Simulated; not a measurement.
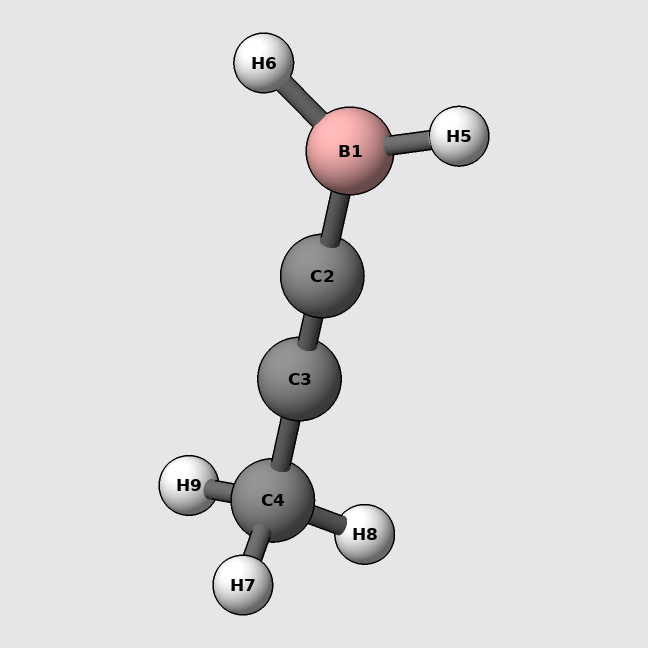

The questions are on Mulliken charges. Computed geometry: PBE-D4/def2-SVP optimisation. No frequency run is at hand to confirm it as a minimum. Level of theory: RKS PBE-D4/def2-SVP.

Question: Which atom carries the highest charge (most positive or least negative)?

Answer: C3 (0.14 e).

Question: And the lowest?

Answer: C2 (−0.26 e).

List the Mulliken charges.

| atom | value (e) |
| --- | --- |
| B1 | −0.10 |
| C2 | −0.26 |
| C3 | 0.14 |
| C4 | 0.02 |
| H5 | −0.01 |
| H6 | −0.01 |
| H7 | 0.07 |
| H8 | 0.07 |
| H9 | 0.07 |

Mulliken values depend strongly on the basis set and can even reverse the polarity of a bond.

Time and hardware: a run of the calculation behind this (9 atoms in its input) took 11 s on 2 threads of Intel Xeon Platinum 8259CL. The host was shared, so the time is rough. The program was a development build.
